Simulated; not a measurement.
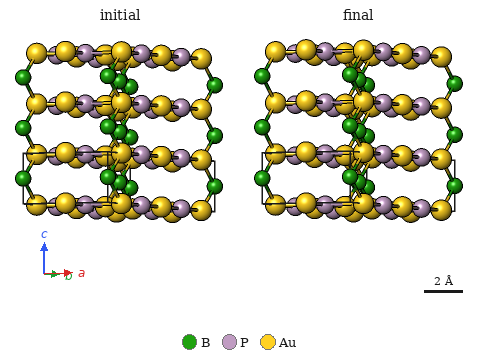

The structure of a crystal of BP$_{2}$Au$_{3}$ (built on the SrCu2O3-65 type type) before (left) and after (right) a relaxation, at one scale.

Style: ball-and-stick. Shown: the conventional cell (2 times the calculation's cell), repeated 1 × 1 × 3 with one cell outlined, from a free direction. Lengths and directions refer to the drawn axes.

These are results of DFT, r2SCAN+rVV10, plane waves, PAW, not measurements. (plane-wave cutoff 500 eV; k-point mesh 6 × 6 × 8; occupations fermi dirac; smearing width 0.03 eV; no spin polarisation; cell and atoms relaxed; force threshold 0.01 eV/Å; at most 120 steps)

> Describe what moved and what it gained.

The largest moves relative to the cell, 0.046 Å, are those of P atoms. By element the largest moves are P 0.046 Å, Au 0.020 Å. B stays in place. The drawn cell changes as follows: a 4.978 → 5.165 Å (+3.8 %), b 13.866 → 13.575 Å (−2.1 %), c 2.708 → 2.736 Å (+1.1 %); the volume changes by +2.6 %. Among the contacts that change: Au–P 2.577 → 2.477 Å, Au–P 2.620 → 2.685 Å, Au–Au 2.708 → 2.736 Å, Au–P 2.597 → 2.568 Å. Bond angles that change, for instance: P–Au–P 143.6° → 148.3°, Au–P–Au 143.6° → 148.3°, P–Au–P 71.8° → 74.1°. The space group stays Cmmm (No. 65). Over 8 accepted moves (10 points after the start) the energy falls by 5.3 meV per atom. The largest force component goes from 0.16 to 0.0013 eV/Å. The pressure goes from 1.79 to 0.01 GPa. The SCF was repeated twice at an unchanged geometry on a basis and grid sized afresh for the cell, which shifted the energy by 0.2 meV per atom at most. The run took 3.3 min on 2 threads of Arm Neoverse V1, with other jobs on the host, peak memory 1 GiB.
